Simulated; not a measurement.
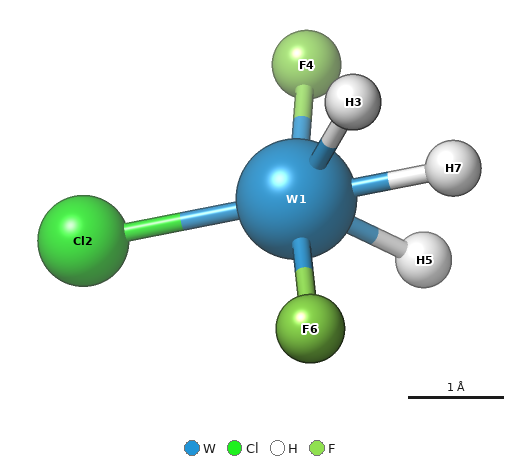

**Figure 1.** The structure as given in the input (ball-and-stick view, seen at a tilt; atoms are numbered from 1 in the order of the input). Sticks mark near contacts.

## Molecular dynamics, with input and output: WH$_{3}$ClF$_{2}$ (part 1 of 2)

System: WH$_{3}$ClF$_{2}$.
Method: RKS PBE0/def2-SVP.

It belongs to a series of runs on one base structure; here: dynamics from the start. Figures and captions count atoms from 1; the log counts them from 0 in places.

Input file:
```yaml
crystal:
  periodic: [false, false, false]
  atoms:
    - { symbol: W, position_ang: [0.0, 0.0, 0.33307] }
    - { symbol: Cl, position_ang: [0.0, 0.0, 2.668317] }
    - { symbol: H, position_ang: [1.336371, 0.0, -0.674068] }
    - { symbol: F, position_ang: [0.0, 1.826269, 0.201029] }
    - { symbol: H, position_ang: [-1.336371, 0.0, -0.674068] }
    - { symbol: F, position_ang: [0.0, -1.826269, 0.201029] }
    - { symbol: H, position_ang: [0.0, 0.0, -1.38531] }
basis:
  gaussian: { orbitals: def2-SVP }
hamiltonian:
  xc: pbe0
md:
  timestep: 0.5
  n_steps: 100
  ensemble: nve
  temperature: 300.0
  initial_velocities: maxwell_boltzmann
  seed: 120579
```

Hardware: 1 thread of Arm Neoverse V1, 24 GiB of memory available, shared host.

Launch command:
```bash
dft run input.yaml --threads 1 --pin off --max-ram 2048MiB --backend cpu --events-out ev --progress --plain --runs-dir out
```

What the program printed:
```
Engine: dft, aarch64-unknown-linux-gnu
Functional definition: PBE0
  parameter a = 0.25
  parameter kappa = 0.804
  parameter beta = 0.06672455060314922
  exchange = (1 - a)*pbe_x(kappa = kappa, mu = beta*pi^2/3) + a*exact_x
  correlation = pbe_c(beta = beta)
968 factors; integrals over basis functions are off by at most 3.9e-4 eV
mean field evaluation 1: about -19811.7988 eV, gradient 4.4e1 eV
mean field evaluation 2: about -19790.3289 eV, gradient 1.2e2 eV
mean field evaluation 4: about -19815.3193 eV, gradient 2.2e0 eV
mean field evaluation 8: about -19815.3907 eV, gradient 1.9e-1 eV
mean field evaluation 16: about -19815.3907 eV, gradient 8.7e-5 eV
mean field -19815.39074870 eV, -728.2021786604 hartree, gradient 8.7e-5 eV, S^2 0.000000; 0 other end points of the search recorded, 0 dependent functions left out
the calculation of the forces begins
reference -19815.39079836 eV, -728.2021804856 hartree; 26, 26 occupied and 67, 67 virtual orbitals, 968 factors
md step     0: t =     0.00 fs  T =   300.0 K  F+E_penalty+E_count = -19815.39074870 eV  E_kin = 0.193890 eV  conserved = -19815.19685870 eV  (30 SCF iters)
these checks for a lower state are left out or cut short: starts, cluster_reference, orbital_swaps, neighbouring_geometries, increment
968 factors; integrals over basis functions are off by at most 3.9e-4 eV
mean field -19815.38974707 eV, -728.2021418511 hartree, gradient 2.3e-5 eV, S^2 0.000000; 0 other end points of the search recorded, 0 dependent functions left out
the calculation of the forces begins
reference -19815.38979669 eV, -728.2021436746 hartree; 26, 26 occupied and 67, 67 virtual orbitals, 968 factors
md step     1: t =     0.50 fs  T =   298.5 K  F+E_penalty+E_count = -19815.38974707 eV  E_kin = 0.192889 eV  conserved = -19815.19685762 eV  (37 SCF iters)
[... from here on the SCF iterations and repeated set-up lines of each step are left out, up to the last step ...]
md step     2: t =     1.00 fs  T =   293.9 K  F+E_penalty+E_count = -19815.38677380 eV  E_kin = 0.189925 eV  conserved = -19815.19684867 eV  (37 SCF iters)
md step     3: t =     1.50 fs  T =   286.5 K  F+E_penalty+E_count = -19815.38198167 eV  E_kin = 0.185149 eV  conserved = -19815.19683289 eV  (37 SCF iters)
md step     4: t =     2.00 fs  T =   276.7 K  F+E_penalty+E_count = -19815.37563063 eV  E_kin = 0.178819 eV  conserved = -19815.19681202 eV  (37 SCF iters)
md step     5: t =     2.50 fs  T =   265.0 K  F+E_penalty+E_count = -19815.36806001 eV  E_kin = 0.171272 eV  conserved = -19815.19678838 eV  (37 SCF iters)
md step     6: t =     3.00 fs  T =   252.0 K  F+E_penalty+E_count = -19815.35965335 eV  E_kin = 0.162889 eV  conserved = -19815.19676398 eV  (37 SCF iters)
md step     7: t =     3.50 fs  T =   238.4 K  F+E_penalty+E_count = -19815.35080291 eV  E_kin = 0.154062 eV  conserved = -19815.19674103 eV  (37 SCF iters)
md step     8: t =     4.00 fs  T =   224.6 K  F+E_penalty+E_count = -19815.34187578 eV  E_kin = 0.145155 eV  conserved = -19815.19672118 eV  (37 SCF iters)
md step     9: t =     4.50 fs  T =   211.2 K  F+E_penalty+E_count = -19815.33318727 eV  E_kin = 0.136482 eV  conserved = -19815.19670569 eV  (37 SCF iters)
md step    10: t =     5.00 fs  T =   198.5 K  F+E_penalty+E_count = -19815.32498243 eV  E_kin = 0.128287 eV  conserved = -19815.19669494 eV  (37 SCF iters)
md step    11: t =     5.50 fs  T =   186.8 K  F+E_penalty+E_count = -19815.31742871 eV  E_kin = 0.120740 eV  conserved = -19815.19668883 eV  (37 SCF iters)
md step    12: t =     6.00 fs  T =   176.3 K  F+E_penalty+E_count = -19815.31061831 eV  E_kin = 0.113932 eV  conserved = -19815.19668662 eV  (37 SCF iters)
md step    13: t =     6.50 fs  T =   166.9 K  F+E_penalty+E_count = -19815.30458045 eV  E_kin = 0.107893 eV  conserved = -19815.19668708 eV  (37 SCF iters)
md step    14: t =     7.00 fs  T =   158.8 K  F+E_penalty+E_count = -19815.29930130 eV  E_kin = 0.102613 eV  conserved = -19815.19668875 eV  (37 SCF iters)
md step    15: t =     7.50 fs  T =   151.7 K  F+E_penalty+E_count = -19815.29474848 eV  E_kin = 0.098058 eV  conserved = -19815.19669004 eV  (37 SCF iters)
md step    16: t =     8.00 fs  T =   145.8 K  F+E_penalty+E_count = -19815.29089656 eV  E_kin = 0.094207 eV  conserved = -19815.19668951 eV  (32 SCF iters)
md step    17: t =     8.50 fs  T =   140.9 K  F+E_penalty+E_count = -19815.28774927 eV  E_kin = 0.091063 eV  conserved = -19815.19668616 eV  (37 SCF iters)
md step    18: t =     9.00 fs  T =   137.2 K  F+E_penalty+E_count = -19815.28535433 eV  E_kin = 0.088674 eV  conserved = -19815.19668003 eV  (36 SCF iters)
md step    19: t =     9.50 fs  T =   134.8 K  F+E_penalty+E_count = -19815.28380566 eV  E_kin = 0.087134 eV  conserved = -19815.19667166 eV  (36 SCF iters)
md step    20: t =    10.00 fs  T =   133.9 K  F+E_penalty+E_count = -19815.28323338 eV  E_kin = 0.086571 eV  conserved = -19815.19666254 eV  (36 SCF iters)
md step    21: t =    10.50 fs  T =   134.8 K  F+E_penalty+E_count = -19815.28377969 eV  E_kin = 0.087125 eV  conserved = -19815.19665485 eV  (36 SCF iters)
md step    22: t =    11.00 fs  T =   137.6 K  F+E_penalty+E_count = -19815.28556478 eV  E_kin = 0.088914 eV  conserved = -19815.19665102 eV  (36 SCF iters)
md step    23: t =    11.50 fs  T =   142.3 K  F+E_penalty+E_count = -19815.28864838 eV  E_kin = 0.091995 eV  conserved = -19815.19665328 eV  (36 SCF iters)
md step    24: t =    12.00 fs  T =   149.1 K  F+E_penalty+E_count = -19815.29299482 eV  E_kin = 0.096332 eV  conserved = -19815.19666313 eV  (36 SCF iters)
md step    25: t =    12.50 fs  T =   157.5 K  F+E_penalty+E_count = -19815.29844978 eV  E_kin = 0.101769 eV  conserved = -19815.19668091 eV  (36 SCF iters)
md step    26: t =    13.00 fs  T =   167.2 K  F+E_penalty+E_count = -19815.30473515 eV  E_kin = 0.108030 eV  conserved = -19815.19670560 eV  (36 SCF iters)
md step    27: t =    13.50 fs  T =   177.5 K  F+E_penalty+E_count = -19815.31146527 eV  E_kin = 0.114730 eV  conserved = -19815.19673486 eV  (37 SCF iters)
md step    28: t =    14.00 fs  T =   187.9 K  F+E_penalty+E_count = -19815.31818313 eV  E_kin = 0.121418 eV  conserved = -19815.19676549 eV  (37 SCF iters)
md step    29: t =    14.50 fs  T =   197.5 K  F+E_penalty+E_count = -19815.32441096 eV  E_kin = 0.127617 eV  conserved = -19815.19679402 eV  (37 SCF iters)
md step    30: t =    15.00 fs  T =   205.6 K  F+E_penalty+E_count = -19815.32970610 eV  E_kin = 0.132889 eV  conserved = -19815.19681682 eV  (38 SCF iters)
md step    31: t =    15.50 fs  T =   211.8 K  F+E_penalty+E_count = -19815.33371460 eV  E_kin = 0.136883 eV  conserved = -19815.19683157 eV  (37 SCF iters)
md step    32: t =    16.00 fs  T =   215.6 K  F+E_penalty+E_count = -19815.33621088 eV  E_kin = 0.139374 eV  conserved = -19815.19683658 eV  (38 SCF iters)
md step    33: t =    16.50 fs  T =   217.1 K  F+E_penalty+E_count = -19815.33712155 eV  E_kin = 0.140290 eV  conserved = -19815.19683177 eV  (38 SCF iters)
md step    34: t =    17.00 fs  T =   216.2 K  F+E_penalty+E_count = -19815.33652823 eV  E_kin = 0.139710 eV  conserved = -19815.19681823 eV  (33 SCF iters)
md step    35: t =    17.50 fs  T =   213.3 K  F+E_penalty+E_count = -19815.33465192 eV  E_kin = 0.137854 eV  conserved = -19815.19679777 eV  (38 SCF iters)
md step    36: t =    18.00 fs  T =   209.0 K  F+E_penalty+E_count = -19815.33182235 eV  E_kin = 0.135049 eV  conserved = -19815.19677309 eV  (37 SCF iters)
md step    37: t =    18.50 fs  T =   203.8 K  F+E_penalty+E_count = -19815.32843636 eV  E_kin = 0.131689 eV  conserved = -19815.19674707 eV  (37 SCF iters)
md step    38: t =    19.00 fs  T =   198.3 K  F+E_penalty+E_count = -19815.32491184 eV  E_kin = 0.128189 eV  conserved = -19815.19672255 eV  (38 SCF iters)
md step    39: t =    19.50 fs  T =   193.3 K  F+E_penalty+E_count = -19815.32164224 eV  E_kin = 0.124940 eV  conserved = -19815.19670204 eV  (37 SCF iters)
md step    40: t =    20.00 fs  T =   189.2 K  F+E_penalty+E_count = -19815.31895656 eV  E_kin = 0.122269 eV  conserved = -19815.19668747 eV  (37 SCF iters)
md step    41: t =    20.50 fs  T =   186.3 K  F+E_penalty+E_count = -19815.31708859 eV  E_kin = 0.120409 eV  conserved = -19815.19668005 eV  (37 SCF iters)
md step    42: t =    21.00 fs  T =   184.9 K  F+E_penalty+E_count = -19815.31615786 eV  E_kin = 0.119478 eV  conserved = -19815.19668018 eV  (37 SCF iters)
md step    43: t =    21.50 fs  T =   184.9 K  F+E_penalty+E_count = -19815.31616397 eV  E_kin = 0.119477 eV  conserved = -19815.19668740 eV  (37 SCF iters)
md step    44: t =    22.00 fs  T =   186.1 K  F+E_penalty+E_count = -19815.31699450 eV  E_kin = 0.120294 eV  conserved = -19815.19670047 eV  (38 SCF iters)
md step    45: t =    22.50 fs  T =   188.3 K  F+E_penalty+E_count = -19815.31844593 eV  E_kin = 0.121729 eV  conserved = -19815.19671740 eV  (38 SCF iters)
md step    46: t =    23.00 fs  T =   191.1 K  F+E_penalty+E_count = -19815.32025575 eV  E_kin = 0.123520 eV  conserved = -19815.19673572 eV  (37 SCF iters)
md step    47: t =    23.50 fs  T =   194.0 K  F+E_penalty+E_count = -19815.32214248 eV  E_kin = 0.125390 eV  conserved = -19815.19675263 eV  (38 SCF iters)
md step    48: t =    24.00 fs  T =   196.6 K  F+E_penalty+E_count = -19815.32384940 eV  E_kin = 0.127084 eV  conserved = -19815.19676539 eV  (38 SCF iters)
md step    49: t =    24.50 fs  T =   198.7 K  F+E_penalty+E_count = -19815.32518639 eV  E_kin = 0.128414 eV  conserved = -19815.19677204 eV  (38 SCF iters)
md step    50: t =    25.00 fs  T =   200.0 K  F+E_penalty+E_count = -19815.32606183 eV  E_kin = 0.129291 eV  conserved = -19815.19677133 eV  (37 SCF iters)
md step    51: t =    25.50 fs  T =   200.7 K  F+E_penalty+E_count = -19815.32649925 eV  E_kin = 0.129736 eV  conserved = -19815.19676347 eV  (37 SCF iters)
md step    52: t =    26.00 fs  T =   201.0 K  F+E_penalty+E_count = -19815.32663135 eV  E_kin = 0.129881 eV  conserved = -19815.19675034 eV  (33 SCF iters)
md step    53: t =    26.50 fs  T =   201.0 K  F+E_penalty+E_count = -19815.32666897 eV  E_kin = 0.129934 eV  conserved = -19815.19673531 eV  (37 SCF iters)
md step    54: t =    27.00 fs  T =   201.3 K  F+E_penalty+E_count = -19815.32684716 eV  E_kin = 0.130124 eV  conserved = -19815.19672276 eV  (37 SCF iters)
md step    55: t =    27.50 fs  T =   202.1 K  F+E_penalty+E_count = -19815.32735766 eV  E_kin = 0.130641 eV  conserved = -19815.19671701 eV  (38 SCF iters)
md step    56: t =    28.00 fs  T =   203.6 K  F+E_penalty+E_count = -19815.32828312 eV  E_kin = 0.131562 eV  conserved = -19815.19672114 eV  (38 SCF iters)
md step    57: t =    28.50 fs  T =   205.5 K  F+E_penalty+E_count = -19815.32955228 eV  E_kin = 0.132816 eV  conserved = -19815.19673584 eV  (38 SCF iters)
md step    58: t =    29.00 fs  T =   207.6 K  F+E_penalty+E_count = -19815.33093200 eV  E_kin = 0.134173 eV  conserved = -19815.19675890 eV  (38 SCF iters)
md step    59: t =    29.50 fs  T =   209.3 K  F+E_penalty+E_count = -19815.33206327 eV  E_kin = 0.135278 eV  conserved = -19815.19678565 eV  (38 SCF iters)
md step    60: t =    30.00 fs  T =   210.0 K  F+E_penalty+E_count = -19815.33253455 eV  E_kin = 0.135724 eV  conserved = -19815.19681010 eV  (38 SCF iters)
md step    61: t =    30.50 fs  T =   209.1 K  F+E_penalty+E_count = -19815.33197432 eV  E_kin = 0.135148 eV  conserved = -19815.19682647 eV  (38 SCF iters)
md step    62: t =    31.00 fs  T =   206.3 K  F+E_penalty+E_count = -19815.33013902 eV  E_kin = 0.133308 eV  conserved = -19815.19683094 eV  (38 SCF iters)
md step    63: t =    31.50 fs  T =   201.4 K  F+E_penalty+E_count = -19815.32697401 eV  E_kin = 0.130152 eV  conserved = -19815.19682194 eV  (38 SCF iters)
md step    64: t =    32.00 fs  T =   194.7 K  F+E_penalty+E_count = -19815.32263633 eV  E_kin = 0.125836 eV  conserved = -19815.19680061 eV  (38 SCF iters)
md step    65: t =    32.50 fs  T =   186.8 K  F+E_penalty+E_count = -19815.31747657 eV  E_kin = 0.120706 eV  conserved = -19815.19677021 eV  (39 SCF iters)
md step    66: t =    33.00 fs  T =   178.3 K  F+E_penalty+E_count = -19815.31198746 eV  E_kin = 0.115252 eV  conserved = -19815.19673530 eV  (39 SCF iters)
md step    67: t =    33.50 fs  T =   170.2 K  F+E_penalty+E_count = -19815.30673189 eV  E_kin = 0.110031 eV  conserved = -19815.19670085 eV  (39 SCF iters)
md step    68: t =    34.00 fs  T =   163.4 K  F+E_penalty+E_count = -19815.30226350 eV  E_kin = 0.105592 eV  conserved = -19815.19667158 eV  (38 SCF iters)
md step    69: t =    34.50 fs  T =   158.4 K  F+E_penalty+E_count = -19815.29905187 eV  E_kin = 0.102401 eV  conserved = -19815.19665130 eV  (39 SCF iters)
md step    70: t =    35.00 fs  T =   155.9 K  F+E_penalty+E_count = -19815.29742122 eV  E_kin = 0.100779 eV  conserved = -19815.19664264 eV  (34 SCF iters)
md step    71: t =    35.50 fs  T =   156.1 K  F+E_penalty+E_count = -19815.29750905 eV  E_kin = 0.100862 eV  conserved = -19815.19664672 eV  (38 SCF iters)
md step    72: t =    36.00 fs  T =   158.7 K  F+E_penalty+E_count = -19815.29924877 eV  E_kin = 0.102586 eV  conserved = -19815.19666301 eV  (39 SCF iters)
md step    73: t =    36.50 fs  T =   163.5 K  F+E_penalty+E_count = -19815.30237948 eV  E_kin = 0.105690 eV  conserved = -19815.19668924 eV  (39 SCF iters)
md step    74: t =    37.00 fs  T =   169.8 K  F+E_penalty+E_count = -19815.30648419 eV  E_kin = 0.109763 eV  conserved = -19815.19672132 eV  (38 SCF iters)
md step    75: t =    37.50 fs  T =   176.9 K  F+E_penalty+E_count = -19815.31105603 eV  E_kin = 0.114302 eV  conserved = -19815.19675372 eV  (38 SCF iters)
md step    76: t =    38.00 fs  T =   183.8 K  F+E_penalty+E_count = -19815.31558734 eV  E_kin = 0.118807 eV  conserved = -19815.19677993 eV  (38 SCF iters)
md step    77: t =    38.50 fs  T =   190.1 K  F+E_penalty+E_count = -19815.31967044 eV  E_kin = 0.122876 eV  conserved = -19815.19679400 eV  (37 SCF iters)
md step    78: t =    39.00 fs  T =   195.4 K  F+E_penalty+E_count = -19815.32308924 eV  E_kin = 0.126297 eV  conserved = -19815.19679216 eV  (37 SCF iters)
md step    79: t =    39.50 fs  T =   199.8 K  F+E_penalty+E_count = -19815.32587426 eV  E_kin = 0.129099 eV  conserved = -19815.19677483 eV  (37 SCF iters)
md step    80: t =    40.00 fs  T =   203.5 K  F+E_penalty+E_count = -19815.32829264 eV  E_kin = 0.131545 eV  conserved = -19815.19674765 eV  (37 SCF iters)
md step    81: t =    40.50 fs  T =   207.4 K  F+E_penalty+E_count = -19815.33075892 eV  E_kin = 0.134038 eV  conserved = -19815.19672072 eV  (37 SCF iters)
md step    82: t =    41.00 fs  T =   211.9 K  F+E_penalty+E_count = -19815.33368060 eV  E_kin = 0.136975 eV  conserved = -19815.19670540 eV  (38 SCF iters)
md step    83: t =    41.50 fs  T =   217.5 K  F+E_penalty+E_count = -19815.33728665 eV  E_kin = 0.140577 eV  conserved = -19815.19670990 eV  (37 SCF iters)
md step    84: t =    42.00 fs  T =   224.0 K  F+E_penalty+E_count = -19815.34150513 eV  E_kin = 0.144770 eV  conserved = -19815.19673562 eV  (37 SCF iters)
md step    85: t =    42.50 fs  T =   230.8 K  F+E_penalty+E_count = -19815.34594272 eV  E_kin = 0.149166 eV  conserved = -19815.19677651 eV  (37 SCF iters)
md step    86: t =    43.00 fs  T =   237.0 K  F+E_penalty+E_count = -19815.34997553 eV  E_kin = 0.153154 eV  conserved = -19815.19682171 eV  (37 SCF iters)
md step    87: t =    43.50 fs  T =   241.5 K  F+E_penalty+E_count = -19815.35291240 eV  E_kin = 0.156053 eV  conserved = -19815.19685987 eV  (37 SCF iters)
md step    88: t =    44.00 fs  T =   243.4 K  F+E_penalty+E_count = -19815.35416723 eV  E_kin = 0.157284 eV  conserved = -19815.19688281 eV  (37 SCF iters)
md step    89: t =    44.50 fs  T =   242.1 K  F+E_penalty+E_count = -19815.35338527 eV  E_kin = 0.156498 eV  conserved = -19815.19688719 eV  (32 SCF iters)
md step    90: t =    45.00 fs  T =   237.7 K  F+E_penalty+E_count = -19815.35049772 eV  E_kin = 0.153624 eV  conserved = -19815.19687406 eV  (36 SCF iters)
```

The PBE0/def2-SVP dynamics run behind this (7 atoms in its input) took 9.3 min of wall time on one thread of Arm Neoverse V1. The machine was shared with other jobs. The program was a development build.
